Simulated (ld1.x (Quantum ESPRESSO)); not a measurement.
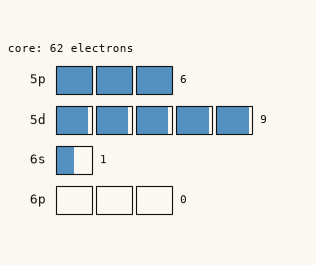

The valence shells of the reference configuration: a box for each of the 2l + 1 orbitals, shaded by the share of the shell that is filled, with the electron count at the right.

# Run report: Pt, pseudopotential generation (part 1 of 2)

System: platinum (Pt, Z = 78), core [Kr] 4d10 4f14 5s2, reference valence 5p6 5d9 6s1 6p0, valence charge 16.
Method: TM semilocal potential, PBEsol, scalar-relativistic, made with ld1.x (Quantum ESPRESSO) 7.5.

### Input file
```
 &input
   title='Pt', zed=78., rel=1, dft='PBESOL', iswitch=3,
   config='[Xe] 4f14 5d9 6s1 6p0',
   nld=3, rlderiv=2.05, eminld=-6.0, emaxld=5.0, deld=0.02
 /
 &inputp
   pseudotype=1, tm=.true., lloc=2,
   nlcc=.false.,
   file_pseudopw='Pt.pp', file_wfcaegen='ae.wfc', file_wfcncgen='nc.wfc'
 /
3
6S  1  0   1.00   0.00  1.90  1.90  0.0
5P  2  1   6.00   0.00  1.10  1.10  0.0
5D  3  2   9.00   0.00  1.80  1.80  0.0
 &test
   configts(1)='5p6 5d9 6s1 6p0'
 /
```

### Input of the test run
```
 &input
   title='Pt', zed=78., rel=1, dft='PBESOL', iswitch=2,
   config='[Xe] 4f14 5d9 6s1 6p0'
 /
 &test
   file_pseudo='Pt.pp', nconf=8,
   configts(1)='5p6 5d9 6s1 6p0',
   configts(2)='5p6 5d9 6s0 6p0',
   configts(3)='5p6 5d8 6s0 6p0',
   configts(4)='5p6 5d7 6s0 6p0',
   configts(5)='5p6 5d8 6s1 6p0',
   configts(6)='5p6 5d6 6s0 6p0',
   configts(7)='5p6 5d9.5 6s0.5 6p0',
   configts(8)='5p6 5d10 6s0 6p0'
 /
```

Hardware: 1 CPU thread, shared host.

Launched with:
```bash
ld1.x < Pt.in > Pt.out
```

### Output
```
     Program LD1 v.7.5
     --------------------------- All-electron run ----------------------------

     Pt
     scalar relativistic calculation

     atomic number is 78.00
     dft =PBESOL   lsd =0 sic =0 latt =0  beta=0.20 tr2=1.0E-14
     Exchange-correlation= PBESOL
                           (   1   4  10   8   0   0   0)
     mesh =1277 r(mesh) =  98.81913 a.u. xmin = -7.00 dx = 0.01250
     1 Ry =  13.60569312 eV, c = 137.03599908

     n l     nl                  e(Ry)          e(Ha)          e(eV)
     1 0     1S 1( 2.00)     -5763.1273     -2881.5637    -78411.3417
     2 0     2S 1( 2.00)     -1012.4421      -506.2211    -13774.9768
     2 1     2P 1( 6.00)      -877.4235      -438.7117    -11937.9549
     3 0     3S 1( 2.00)      -237.8008      -118.9004     -3235.4442
     3 1     3P 1( 6.00)      -198.4911       -99.2456     -2700.6090
     4 0     4S 1( 2.00)       -51.0745       -25.5373      -694.9040
     4 1     4P 1( 6.00)       -38.1844       -19.0922      -519.5247
     3 2     3D 1(10.00)      -155.8772       -77.9386     -2120.8178
     5 0     5S 1( 2.00)        -7.4881        -3.7441      -101.8808
     5 1     5P 1( 6.00)        -4.1189        -2.0594       -56.0404
     4 2     4D 1(10.00)       -22.5406       -11.2703      -306.6800
     4 3     4F 1(14.00)        -5.1551        -2.5776       -70.1388
     5 2     5D 1( 9.00)        -0.4533        -0.2266        -6.1670
     6 0     6S 1( 1.00)        -0.4187        -0.2094        -5.6971
     6 1     6P 1( 0.00)        -0.0572        -0.0286        -0.7784

     final scf error:  7.2E-15 reached in  42 iterations

     Etot =  -36816.733068 Ry,  -18408.366534 Ha, -500917.171913 eV

     Ekin =   41068.331095 Ry,   20534.165548 Ha,  558763.109956 eV
     Encl =  -91511.185894 Ry,  -45755.592947 Ha,-1245073.112596 eV
     Eh   =   14324.191135 Ry,    7162.095568 Ha,  194890.548824 eV
     Exc  =    -698.069405 Ry,    -349.034702 Ha,   -9497.718098 eV

     normalization and overlap integrals

     s(1S/1S) =  1.000000  <r> =   0.0171  <r2> =    0.0004  r(max) =   0.0106
     s(2S/2S) =  1.000000  <r> =   0.0724  <r2> =    0.0062  r(max) =   0.0612
     s(2P/2P) =  1.000000  <r> =   0.0652  <r2> =    0.0052  r(max) =   0.0507
     s(3S/3S) =  1.000000  <r> =   0.1871  <r2> =    0.0401  r(max) =   0.1726
     s(3P/3P) =  1.000000  <r> =   0.1882  <r2> =    0.0411  r(max) =   0.1726
     s(4S/4S) =  1.000000  <r> =   0.4151  <r2> =    0.1945  r(max) =   0.3890
     s(4P/4P) =  1.000000  <r> =   0.4420  <r2> =    0.2221  r(max) =   0.4089
     s(3D/3D) =  1.000000  <r> =   0.1705  <r2> =    0.0340  r(max) =   0.1396
     s(5S/5S) =  1.000000  <r> =   0.9521  <r2> =    1.0177  r(max) =   0.8657
     s(5P/5P) =  1.000000  <r> =   1.1044  <r2> =    1.3820  r(max) =   0.9810
     s(4D/4D) =  1.000000  <r> =   0.4683  <r2> =    0.2536  r(max) =   0.4193
     s(4F/4F) =  1.000000  <r> =   0.5162  <r2> =    0.3248  r(max) =   0.3842
     s(5D/5D) =  1.000000  <r> =   1.6986  <r2> =    3.5132  r(max) =   1.2596
     s(6S/6S) =  1.000000  <r> =   2.9113  <r2> =    9.7729  r(max) =   2.3828
     s(6P/6P) =  1.000000  <r> =   5.0409  <r2> =   31.0227  r(max) =   3.5995

     ------------------------ End of All-electron run ------------------------

     --------------------- Generating NC pseudopotential ---------------------

      Generating local pot.: lloc=2, matching radius rcloc =   1.8000

      Wfc   6S  rcut= 1.903  Using Troullier-Martins method

      Wfc   5P  rcut= 1.098  Using Troullier-Martins method

     ------------------- End of pseudopotential generation -------------------

     --------------------------- All-electron run ----------------------------

     Pt
     scalar relativistic calculation

     atomic number is 78.00
     dft =PBESOL   lsd =0 sic =0 latt =0  beta=0.20 tr2=1.0E-14
     Exchange-correlation= PBESOL
                           (   1   4  10   8   0   0   0)
     mesh =1277 r(mesh) =  98.81913 a.u. xmin = -7.00 dx = 0.01250
     1 Ry =  13.60569312 eV, c = 137.03599908

     n l     nl                  e(Ry)          e(Ha)          e(eV)
     1 0     1S 1( 2.00)     -5763.1273     -2881.5637    -78411.3417
     2 0     2S 1( 2.00)     -1012.4421      -506.2211    -13774.9768
     2 1     2P 1( 6.00)      -877.4235      -438.7117    -11937.9549
     3 0     3S 1( 2.00)      -237.8008      -118.9004     -3235.4442
     3 1     3P 1( 6.00)      -198.4911       -99.2456     -2700.6090
     4 0     4S 1( 2.00)       -51.0745       -25.5373      -694.9040
     4 1     4P 1( 6.00)       -38.1844       -19.0922      -519.5247
     3 2     3D 1(10.00)      -155.8772       -77.9386     -2120.8178
     5 0     5S 1( 2.00)        -7.4881        -3.7441      -101.8808
     5 1     5P 1( 6.00)        -4.1189        -2.0594       -56.0404
     4 2     4D 1(10.00)       -22.5406       -11.2703      -306.6800
     4 3     4F 1(14.00)        -5.1551        -2.5776       -70.1388
     5 2     5D 1( 9.00)        -0.4533        -0.2266        -6.1670
     6 0     6S 1( 1.00)        -0.4187        -0.2094        -5.6971
     6 1     6P 1( 0.00)        -0.0572        -0.0286        -0.7784

     final scf error:  7.2E-15 reached in  42 iterations

     Etot =  -36816.733068 Ry,  -18408.366534 Ha, -500917.171913 eV

     Ekin =   41068.331095 Ry,   20534.165548 Ha,  558763.109956 eV
     Encl =  -91511.185894 Ry,  -45755.592947 Ha,-1245073.112596 eV
     Eh   =   14324.191135 Ry,    7162.095568 Ha,  194890.548824 eV
     Exc  =    -698.069405 Ry,    -349.034702 Ha,   -9497.718098 eV

     normalization and overlap integrals

     s(1S/1S) =  1.000000  <r> =   0.0171  <r2> =    0.0004  r(max) =   0.0106
     s(2S/2S) =  1.000000  <r> =   0.0724  <r2> =    0.0062  r(max) =   0.0612
     s(2P/2P) =  1.000000  <r> =   0.0652  <r2> =    0.0052  r(max) =   0.0507
     s(3S/3S) =  1.000000  <r> =   0.1871  <r2> =    0.0401  r(max) =   0.1726
     s(3P/3P) =  1.000000  <r> =   0.1882  <r2> =    0.0411  r(max) =   0.1726
     s(4S/4S) =  1.000000  <r> =   0.4151  <r2> =    0.1945  r(max) =   0.3890
     s(4P/4P) =  1.000000  <r> =   0.4420  <r2> =    0.2221  r(max) =   0.4089
     s(3D/3D) =  1.000000  <r> =   0.1705  <r2> =    0.0340  r(max) =   0.1396
     s(5S/5S) =  1.000000  <r> =   0.9521  <r2> =    1.0177  r(max) =   0.8657
     s(5P/5P) =  1.000000  <r> =   1.1044  <r2> =    1.3820  r(max) =   0.9810
     s(4D/4D) =  1.000000  <r> =   0.4683  <r2> =    0.2536  r(max) =   0.4193
     s(4F/4F) =  1.000000  <r> =   0.5162  <r2> =    0.3248  r(max) =   0.3842
     s(5D/5D) =  1.000000  <r> =   1.6986  <r2> =    3.5132  r(max) =   1.2596
     s(6S/6S) =  1.000000  <r> =   2.9113  <r2> =    9.7729  r(max) =   2.3828
     s(6P/6P) =  1.000000  <r> =   5.0409  <r2> =   31.0227  r(max) =   3.5995

     ------------------------ End of All-electron run ------------------------

     Computing logarithmic derivative in   2.03819
     Message from routine run_pseudo:
     Warning: convergence not achieved
     Computing logarithmic derivative in   2.03819
     Computing the partial wave expansion
     R is outside the sphere for l=    0 j= 0.00
     R is outside the sphere for l=    1 j= 0.00
       no projector for channel:   2

     ---------------------- Testing the pseudopotential ----------------------

     Pt
     scalar relativistic calculation

     atomic number is 78.00   valence charge is 16.00
     dft =PBESOL   lsd =0 sic =0 latt =0  beta=0.20 tr2=1.0E-14
     mesh =1277 r(mesh) =  98.81913 xmin = -7.00 dx = 0.01250

     n l     nl             e AE (Ry)        e PS (Ry)    De AE-PS (Ry)
     2 1     5P   1( 6.00)       -4.11890       -4.11898        0.00009
     3 2     5D   1( 9.00)       -0.45326       -0.45327        0.00000
     1 0     6S   1( 1.00)       -0.41873       -0.41873       -0.00000
     3 1     6P   1( 0.00)       -0.05721       -0.05809        0.00088

     eps = 6.9E-10  iter =201

     Etot =  -36816.733068 Ry,  -18408.366534 Ha, -500917.171913 eV
     Etotps =  -176.129494 Ry,     -88.064747 Ha,   -2396.363845 eV

     Ekin =      69.859490 Ry,      34.929745 Ha,     950.486782 eV
     Encl =    -379.230400 Ry,    -189.615200 Ha,   -5159.692440 eV
     Ehrt =     152.671412 Ry,      76.335706 Ha,    2077.200376 eV
     Ecxc =     -18.708864 Ry,      -9.354432 Ha,    -254.547068 eV
     Epseu=      -0.721132 Ry,      -0.360566 Ha,      -9.811494 eV

     ---------------------- End of pseudopotential test ----------------------
```

### Output of the test run (extracts)
```
     ---------------------- Testing the pseudopotential ----------------------

     Pt
     scalar relativistic calculation

     atomic number is 78.00   valence charge is 16.00
     dft =PBESOL   lsd =0 sic =0 latt =0  beta=0.20 tr2=1.0E-14
     mesh =1277 r(mesh) =  98.81913 xmin = -7.00 dx = 0.01250

     n l     nl             e AE (Ry)        e PS (Ry)    De AE-PS (Ry)
     2 1     5P   1( 6.00)       -4.11890       -4.11898        0.00009
     3 2     5D   1( 9.00)       -0.45326       -0.45327        0.00000
     1 0     6S   1( 1.00)       -0.41873       -0.41873       -0.00000
     3 1     6P   1( 0.00)       -0.05721       -0.05809        0.00088

     eps = 1.3E-10  iter =201

     Etot =  -36816.733068 Ry,  -18408.366534 Ha, -500917.171913 eV
     Etotps =  -176.129494 Ry,     -88.064747 Ha,   -2396.363845 eV

     Ekin =      69.256980 Ry,      34.628490 Ha,     942.289216 eV
     Encl =    -379.230400 Ry,    -189.615200 Ha,   -5159.692440 eV
     Ehrt =     152.671412 Ry,      76.335706 Ha,    2077.200376 eV
     Ecxc =     -18.708864 Ry,      -9.354432 Ha,    -254.547068 eV
     Epseu=      -0.118622 Ry,      -0.059311 Ha,      -1.613929 eV

     ---------------------- End of pseudopotential test ----------------------

     ---------------------- Testing the pseudopotential ----------------------

     Pt
     scalar relativistic calculation

     atomic number is 78.00   valence charge is 16.00
     dft =PBESOL   lsd =0 sic =0 latt =0  beta=0.20 tr2=1.0E-14
     mesh =1277 r(mesh) =  98.81913 xmin = -7.00 dx = 0.01250

     n l     nl             e AE (Ry)        e PS (Ry)    De AE-PS (Ry)
     2 1     5P   1( 6.00)       -4.72801       -4.72491       -0.00310
     3 2     5D   1( 9.00)       -1.05345       -1.05302       -0.00042
     1 0     6S   1( 0.00)       -0.94766       -0.94883        0.00117
     3 1     6P   1( 0.00)       -0.48245       -0.48456        0.00212

     eps = 4.7E-15  iter = 18

     Etot =  -36816.055030 Ry,  -18408.027515 Ha, -500907.946742 eV
     Etotps =  -175.450703 Ry,     -87.725351 Ha,   -2387.128419 eV
     dEtot_ae =       0.678038 Ry
     dEtot_ps =       0.678791 Ry,   Delta E=      -0.000754 Ry

     Ekin =      70.128289 Ry,      35.064145 Ha,     954.143985 eV
     Encl =    -369.776256 Ry,    -184.888128 Ha,   -5031.062266 eV
     Ehrt =     143.252342 Ry,      71.626171 Ha,    1949.047402 eV
     Ecxc =     -18.326487 Ry,      -9.163244 Ha,    -249.344559 eV
     Epseu=      -0.728591 Ry,      -0.364295 Ha,      -9.912980 eV

     ---------------------- End of pseudopotential test ----------------------

     ---------------------- Testing the pseudopotential ----------------------

     Pt
     scalar relativistic calculation

     atomic number is 78.00   valence charge is 16.00
     dft =PBESOL   lsd =0 sic =0 latt =0  beta=0.20 tr2=1.0E-14
     mesh =1277 r(mesh) =  98.81913 xmin = -7.00 dx = 0.01250

     n l     nl             e AE (Ry)        e PS (Ry)    De AE-PS (Ry)
     2 1     5P   1( 6.00)       -5.64983       -5.64653       -0.00330
     3 2     5D   1( 8.00)       -1.90428       -1.90328       -0.00100
     1 0     6S   1( 0.00)       -1.62648       -1.62804        0.00157
     3 1     6P   1( 0.00)       -1.04624       -1.04983        0.00359

     eps = 5.8E-15  iter = 10

     Etot =  -36814.585326 Ry,  -18407.292663 Ha, -500887.950396 eV
     Etotps =  -173.981535 Ry,     -86.990768 Ha,   -2367.139377 eV
     dEtot_ae =       2.147742 Ry
     dEtot_ps =       2.147959 Ry,   Delta E=      -0.000217 Ry

     Ekin =      68.628522 Ry,      34.314261 Ha,     933.738606 eV
     Encl =    -354.639566 Ry,    -177.319783 Ha,   -4825.117106 eV
     Ehrt =     130.237915 Ry,      65.118958 Ha,    1771.977105 eV
     Ecxc =     -17.486026 Ry,      -8.743013 Ha,    -237.909509 eV
     Epseu=      -0.722379 Ry,      -0.361190 Ha,      -9.828473 eV

     ---------------------- End of pseudopotential test ----------------------

     ---------------------- Testing the pseudopotential ----------------------

     Pt
     scalar relativistic calculation

     atomic number is 78.00   valence charge is 16.00
     dft =PBESOL   lsd =0 sic =0 latt =0  beta=0.20 tr2=1.0E-14
     mesh =1277 r(mesh) =  98.81913 xmin = -7.00 dx = 0.01250

     n l     nl             e AE (Ry)        e PS (Ry)    De AE-PS (Ry)
     2 1     5P   1( 6.00)       -6.67916       -6.67632       -0.00285
     3 2     5D   1( 7.00)       -2.85146       -2.85018       -0.00128
     1 0     6S   1( 0.00)       -2.37619       -2.38096        0.00477
     3 1     6P   1( 0.00)       -1.69056       -1.69606        0.00550  !

     eps = 2.0E-15  iter = 14

     Etot =  -36812.215138 Ry,  -18406.107569 Ha, -500855.702347 eV
     Etotps =  -171.612030 Ry,     -85.806015 Ha,   -2334.900612 eV
     dEtot_ae =       4.517930 Ry
     dEtot_ps =       4.517464 Ry,   Delta E=       0.000465 Ry

     Ekin =      66.473307 Ry,      33.236654 Ha,     904.415420 eV
     Encl =    -337.523647 Ry,    -168.761824 Ha,   -4592.243164 eV
     Ehrt =     116.655742 Ry,      58.327871 Ha,    1587.182231 eV
     Ecxc =     -16.507864 Ry,      -8.253932 Ha,    -224.600936 eV
     Epseu=      -0.709568 Ry,      -0.354784 Ha,      -9.654162 eV

     ---------------------- End of pseudopotential test ----------------------
```

(Continued in part 2.) Outcome of the run: generated.

The run behind this took 3.4 s of wall time on one thread (processor not recorded).
